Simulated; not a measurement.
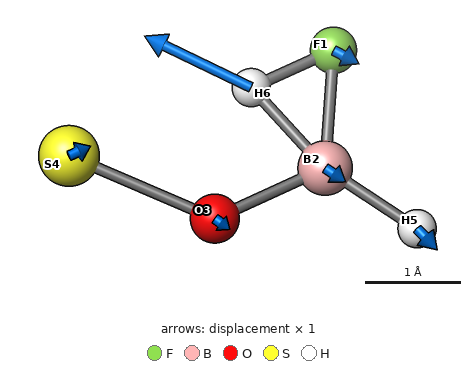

A relaxation of BH2SOF. The starting structure is drawn; blue arrows show the displacements, at their true length. The two geometries are superimposed by the best rigid fit.

The picture is a ball-and-stick view, seen from a free direction.

The run was meant to prepare an end point of a later path (hydrogen shift) calculation, from a guessed geometry; whether the relaxed structure still is that end point isn't judged here.

The calculation used RKS PBE-D4/def2-SVP. Settings: no spin polarisation; force threshold 0.02 eV/Å; at most 50 steps.

Atoms of which element are displaced furthest, and by how much?

Answer. Hydrogen: up to 1.27 Å, against 0.32 Å for fluorine.

What happened in the run?

Answer. H6 moves most after the best rigid fit: 1.27 Å. Largest moves by element: H 1.27 Å, F 0.32 Å, B 0.28 Å, S 0.27 Å, O 0.21 Å. Some distances before and after: B2–H6 1.170 → 2.665 Å, F1–H6 0.986 → 2.306 Å, S4–H6 2.097 → 1.369 Å, O3–S4 1.673 → 1.723 Å. New bonds form, among them: S4–H6 (2.10 → 1.37 Å). Bonds break, among them: B2–H6 (1.17 → 2.66 Å), F1–H6 (0.99 → 2.31 Å). Bond angles that change, for instance: B2–O3–S4 129.5° → 123.5°. After 11 geometry steps the energy has fallen by 6.121 eV. The largest force component goes from 9.1 to 0.0083 eV/Å.

Run time: the PBE-D4/def2-SVP relaxation behind this (6 atoms in its input) took 41 s on one thread of Intel Xeon at 2.5 GHz (Skylake/Cascade Lake), with a peak memory of 0.16 GiB. Command: `dft run input.yaml --threads 1 --pin off --max-ram 2048MiB --backend cpu --events-out ev --progress --plain --runs-dir out`. The host was shared with other jobs. The program was a development build.
